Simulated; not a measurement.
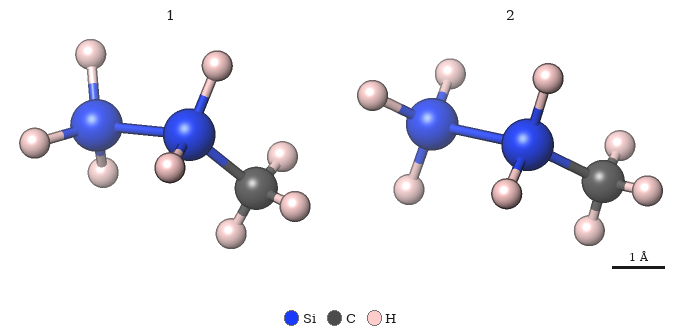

Two geometries of CH8Si2, drawn at one scale. One is the start of a relaxation, the other its converged end. A ball-and-stick model, seen from a free direction.

Computed with RKS r2SCAN-D4/6-31G* in the program. (no spin polarisation; force threshold 0.02 eV/Å; at most 40 steps)

Which one is relaxed?

Structure 2 is the relaxed one. The run prepares the start of a later molecular dynamics calculation, from a guessed geometry. An H atom moves most after the best rigid fit: 0.92 Å. By element the largest moves are H 0.92 Å, Si 0.21 Å, C 0.19 Å. Some distances before and after: Si–Si 2.218 → 2.340 Å, H–Si 1.460 → 1.492 Å, C–Si 1.870 → 1.889 Å, C–H 1.110 → 1.096 Å. Among the angles between lasting bonds that change: H–Si–H 109.5° → 107.0°, C–Si–Si 109.5° → 111.6°, Si–Si–H 109.5° → 111.5°. Among other motions, groups turn about Si–Si by about 50°. After 14 geometry steps the energy has fallen by 6.20 kcal/mol. The largest force component goes from 0.73 to 0.0066 eV/Å. The forces were under the threshold at step 8 (counted from 0), but the run went on from there. Cost: 44 s on 1 thread of Intel(R) Xeon(R) Platinum 8488C (Sapphire Rapids) (shared host), peak memory 0.15 GiB.
